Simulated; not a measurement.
C3H6F4GeO2

```yaml
atoms:
  - { symbol: C, position_ang: [1.8445, -0.1283, -1.8368] }
  - { symbol: O, position_ang: [0.4217, -0.3152, -1.8296] }
  - { symbol: C, position_ang: [-0.1870, -0.1613, -0.6814] }
  - { symbol: C, position_ang: [-1.6550, -0.3687, -0.7360] }
  - { symbol: O, position_ang: [0.4562, 0.1297, 0.3229] }
  - { symbol: H, position_ang: [2.0903, 0.8854, -1.5228] }
  - { symbol: H, position_ang: [2.3190, -0.8406, -1.1628] }
  - { symbol: H, position_ang: [2.1511, -0.3019, -2.8643] }
  - { symbol: H, position_ang: [-1.9783, -0.6112, -1.7445] }
  - { symbol: H, position_ang: [-2.1468, 0.5386, -0.3808] }
  - { symbol: H, position_ang: [-1.9171, -1.1711, -0.0440] }
  - { symbol: F, position_ang: [-1.1597, 1.6706, 1.5716] }
  - { symbol: Ge, position_ang: [-0.2064, 0.4403, 2.3050] }
  - { symbol: F, position_ang: [-0.7202, 0.6977, 3.9273] }
  - { symbol: F, position_ang: [-0.7767, -1.1751, 2.1446] }
  - { symbol: F, position_ang: [1.4644, 0.7111, 2.5318] }
```

Geometry: PBE0-D4/def2-TZVP.

All numbers below come from an electronic-structure code, RKS PBE0-D4/def2-TZVPPD.

> What will maps of the electron density and electron localisation function show?

C–O (1.23 Å): the density is about 3.2 e/Å³ at the midpoint; the ELF peaks at about 0.85 between the atoms: a short, multiple covalent bond.
C–C (1.48 Å): the density is about 1.8 e/Å³ at the midpoint; the ELF peaks at about 0.95 between the atoms (localised, covalent bonding).
Ge–F (1.71 Å): ρ is about 1 e/Å³ halfway; the ELF peaks at about 0.80 in the valence shell of F, 0.6 Å from its nucleus, and is about 0.25 at the midpoint.
Ge–O (2.11 Å): the density is about 0.45 e/Å³ at the midpoint; the ELF peaks at about 0.90 in the valence shell of O, 0.6 Å from its nucleus, and is about 0.30 at the midpoint.

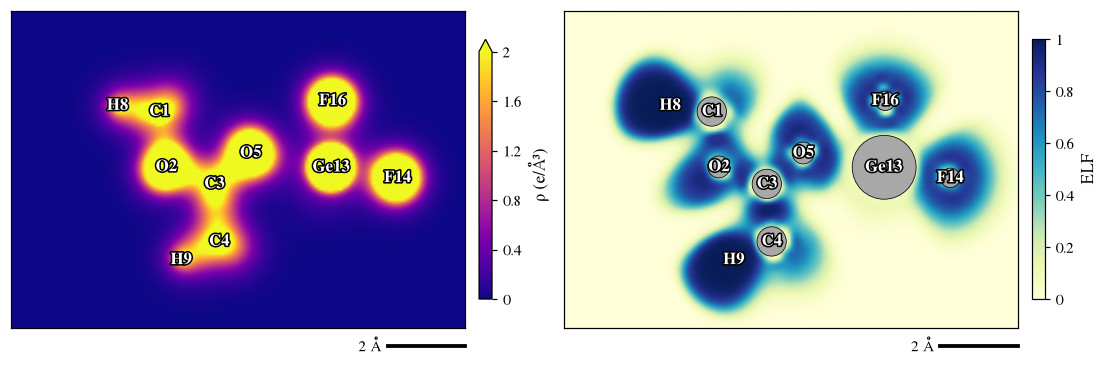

Computed electron density and electron localisation function on the plane of atoms O2, C3 and C4, in this order. Grey discs cover the atomic cores in the ELF map. 

The PBE0-D4/def2-TZVPPD run behind this (16 atoms in its input) took 16 s (wall time) on one NVIDIA H100 GPU, with 11 threads (processor not recorded). The command was `dft run in.yaml --threads 11 --pin off --events-out ev --progress --plain --max-ram 110592MiB --backend cuda --devices 0, --max-vram 75GiB`. The program was a development build.
